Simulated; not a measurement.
# PtGe: zone-centre modes as displacements

PtGe (space group P6₃mc, No. 186); a = 3.928 Å and c = 6.681 Å. Drawn are three of the zone-centre modes. The arrows give direction and relative size of each atom's displacement. Modes computed with PBE by linear response (a plane-wave cutoff of 420 eV and 12 × 12 × 6 k-points), at the computed lattice constants.

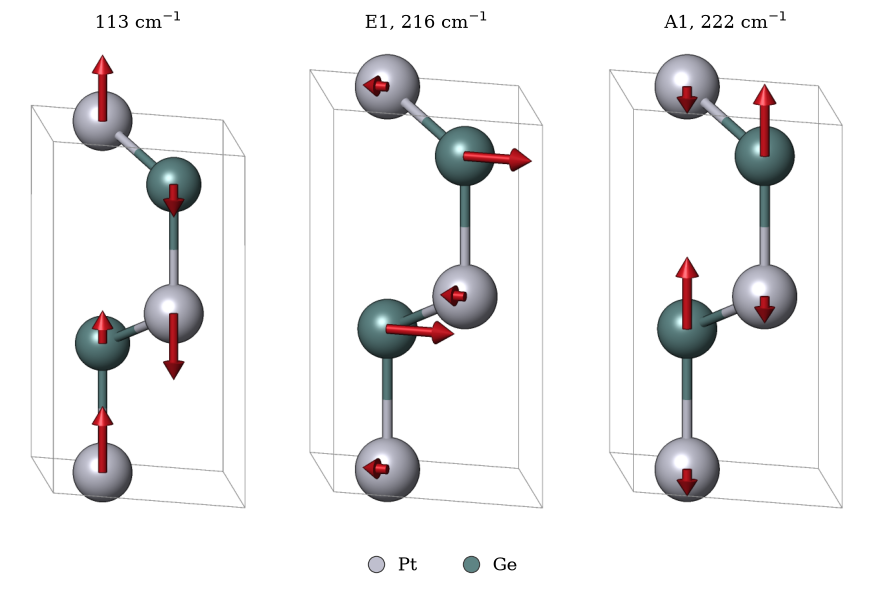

The mode at 113 cm⁻¹: Pt has 92 % of the kinetic energy. The E1 mode at 216 cm⁻¹ is twofold, so the motion can also point elsewhere; in it Ge has 73 % of the kinetic energy. The A1 mode at 222 cm⁻¹: Ge has 73 % of the kinetic energy.

Away from the zone centre this structure has imaginary frequencies with PBE, so it isn't stable at this level.

This is a hypothetical crystal: its structure was drawn up for calculations, not measured.

The run (DFPT phonons, PBE, GePt, 4 atoms, k-mesh 12×12×6, cutoff 420 eV) took 2.2 min on 4 threads of Arm Neoverse V1, shared host.
